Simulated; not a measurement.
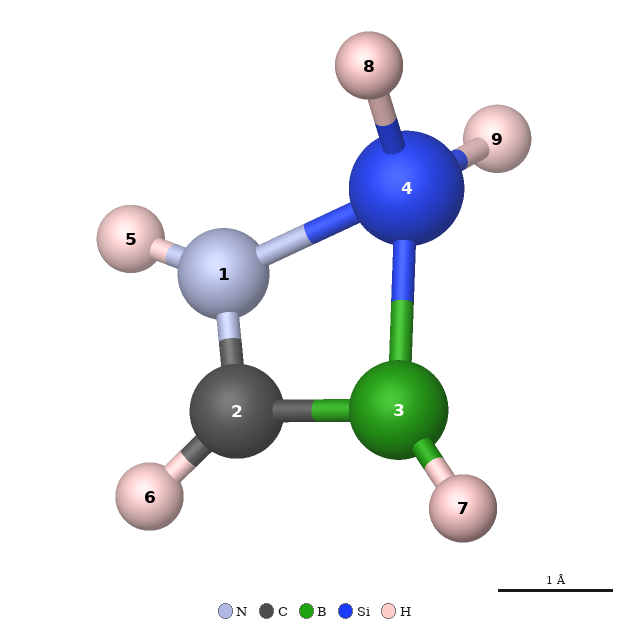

The atoms are numbered. Charge +1, singlet. The geometry was computed by an optimisation with PBE0-D4/def2-TZVP. No frequency run is at hand to confirm it as a minimum.

List the bonds and their lengths.

```
  bond  length (Å)
 N1–C2       1.288
N1–Si4       1.886
 N1–H5       1.021
 C2–B3       1.610
 C2–H6       1.091
B3–Si4       2.029
 B3–H7       1.180
Si4–H8       1.476
Si4–H9       1.476
```

The PBE0-D4/def2-TZVP run behind this (9 atoms in its input) took 31 s (wall time) on 2 threads of Arm Neoverse V1. The host was shared, so the time is rough. The program was a development build.
